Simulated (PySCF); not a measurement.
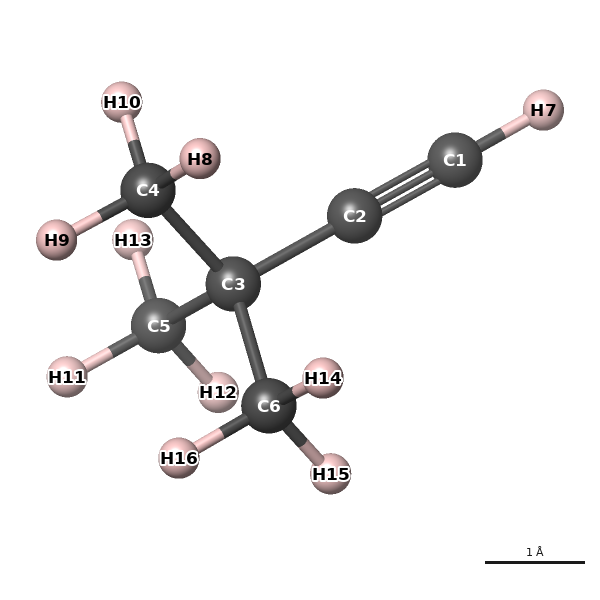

Atoms carry their numbers in the input. Computed geometry: PBE0-D3(BJ)/def2-SVP optimisation. No frequency run is at hand to confirm it as a minimum.

What are the angles C2–C1–H7, C1–C2–C3, C2–C3–C4, C4–C3–C5, C3–C4–H8, C3–C4–H9?

```json
{"angle": "C2–C1–H7", "degrees": "179.5"}
{"angle": "C1–C2–C3", "degrees": "179.8"}
{"angle": "C2–C3–C4", "degrees": "109.2"}
{"angle": "C4–C3–C5", "degrees": "109.8"}
{"angle": "C3–C4–H8", "degrees": "111.0"}
{"angle": "C3–C4–H9", "degrees": "110.0"}
```

The PBE0-D3(BJ)/def2-SVP geometry optimisation behind this (16 atoms in its input) needed 47 s (wall time) on one thread of Arm Neoverse V1, with a peak memory of 0.58 GiB. The host was shared with other jobs.
